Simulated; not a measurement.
# Layer-resolved density of states of 1T-MgCl₂ monolayer

The density of states of 1T-MgCl₂ monolayer, projected onto the atoms of each layer (PBE-D3(BJ), 18 × 18 k-points in the plane). Symbols along the top name the layers, the dashed line is the valence edge. The brightest or darkest 1 % of values share one colour.

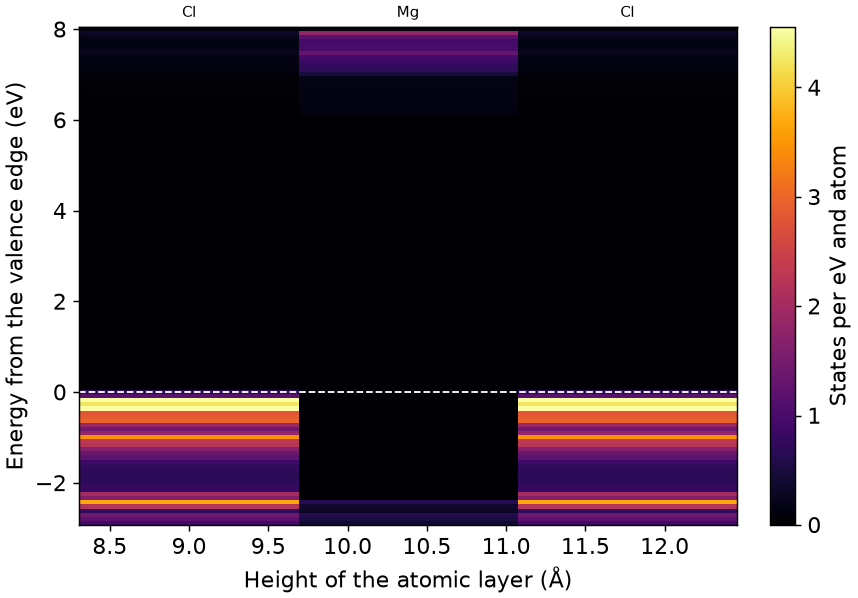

On this mesh of k-points the gap is 6.08 eV, and no layer has states in it. In the top 1 eV of the valence band the Cl layers at 9.0 and 11.8 Å have the most states per atom (2.83 per eV), in the lowest 1 eV of the conduction band the Mg layer at 10.4 Å (0.16).

Unless a measurement is named, the values are calculated.

Run time: 10 s on 2 threads of Arm Neoverse V2, shared host (SCF, bands and DOS, PBE-D3(BJ), MgCl2, 3 atoms, k-mesh 18×18×1, cutoff 420 eV).
